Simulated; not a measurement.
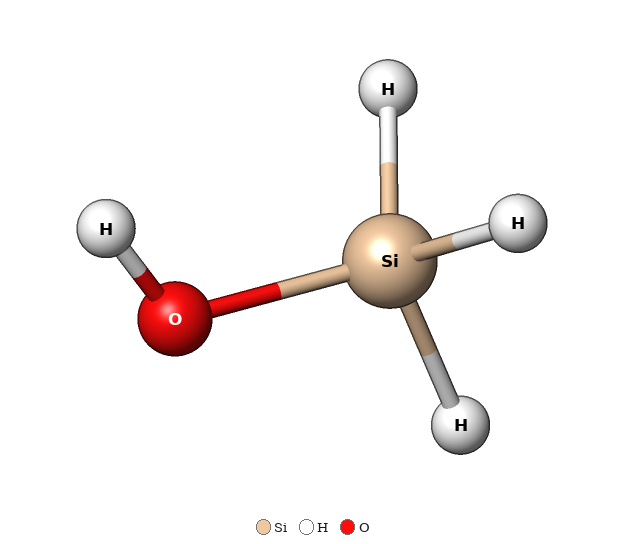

Harmonic vibrations computed with RKS PBE0-D4/def2-TZVP at a stationary point of the same level.

> Is this a minimum or a saddle point?

A minimum: no imaginary frequency, and the lowest mode lies at 195 cm⁻¹.

> How many vibrational modes are there, and where do they lie?

12 modes: 195, 680, 719, 847, 908, 947, 967, 993, 2207, 2212, 2259, 3931 cm⁻¹.

Run time: the PBE0-D4/def2-TZVP vibrational analysis behind this (6 atoms in its input) took 9.5 s of wall time on 4 threads of Arm Neoverse V2. The host was shared, so the time is rough. The program was a development build.
